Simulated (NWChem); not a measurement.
# Run report: SiO (charge +1), single-point calculation

The run: single-point calculation of SiO, charge +1, multiplicity 2. Method and program: CCSD/def2-TZVPPD, UHF (NWChem 7.3.0).

The run did not end well. The geometry is that of the parent species in another charge or spin state. The geometry comes from this level: PBE0-D4/def2-TZVP.

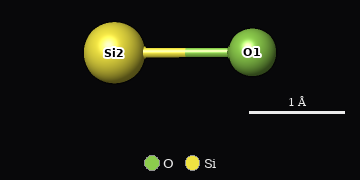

**Figure 1.** The structure (ball-and-stick view, seen at a tilt; atoms are numbered from 1 in the order of the input). Bond lengths as drawn: O–Si 1.51 Å.

**Input**
```python
from ase import Atoms
from ase.calculators.nwchem import NWChem

atoms = Atoms('OSi', positions=[
    [-0.640700, 0.231500, -0.324000],
    [0.640700, -0.231500, 0.324000],
])

calc = NWChem(
    label='osi',
    theory='tce',
    memory='stack 330 mb heap 110 mb global 1760 mb',
    basis='def2-TZVPPD',
    basispar='spherical bse',
    charge=1,
    scf={'nopen': '1', 'uhf': None, 'thresh': '1e-08', 'maxiter': '80'},
    tce={'scf': None, 'ccsd': None, 'freeze': 'core 6', 'maxiter': '60'},
    task='energy',
)
atoms.calc = calc

print("Total energy (eV):", round(atoms.get_potential_energy(), 6))
```

**File osi.nwi**
```
title "osi"

permanent_dir osi

scratch_dir osi

start osi

geometry units angstrom nocenter noautosym noautoz
  O  -6.4070000000000005e-01 2.3150000000000001e-01 -3.2400000000000001e-01
  Si 6.4070000000000005e-01 -2.3150000000000001e-01 3.2400000000000001e-01
end

charge 1

memory stack 330 mb heap 110 mb global 1760 mb

basis spherical bse noprint
   * library def2-TZVPPD
end

scf
  nopen 1
  uhf
  thresh 1e-08
  maxiter 80
end
tce
  scf
  ccsd
  freeze core 6
  maxiter 60
end

task tce energy
```

Hardware: 1 thread of Intel Xeon (Sapphire Rapids), 16 GiB of memory available, shared host.

Run as:
```bash
export ASE_NWCHEM_COMMAND="nwchem PREFIX.nwi > PREFIX.nwo"
python run.py
```

**Output**
```
0:tce energy failed:Received an Error in Communication
--------------------------------------------------------------------------
MPI_ABORT was invoked on rank 0 in communicator MPI COMM 3 DUP FROM 0
  Proc: [[32057,0],0]
  Errorcode: -1

NOTE: invoking MPI_ABORT causes Open MPI to kill all MPI processes.
You may or may not see output from other processes, depending on
exactly when Open MPI kills them.
--------------------------------------------------------------------------
ase.calculators.calculator.CalculationFailed: Calculator "nwchem" failed with command "nwchem osi.nwi > osi.nwo" failed in . with error code 255
```

**What the run reported**

```csv
quantity,value
outcome,not converged
basis functions,88
wall time,2.3 min
peak memory,0.1 GiB
```

**Diagnosis**

The run did not converge. Its last values are not results. Notes on the run: tce energy failed.
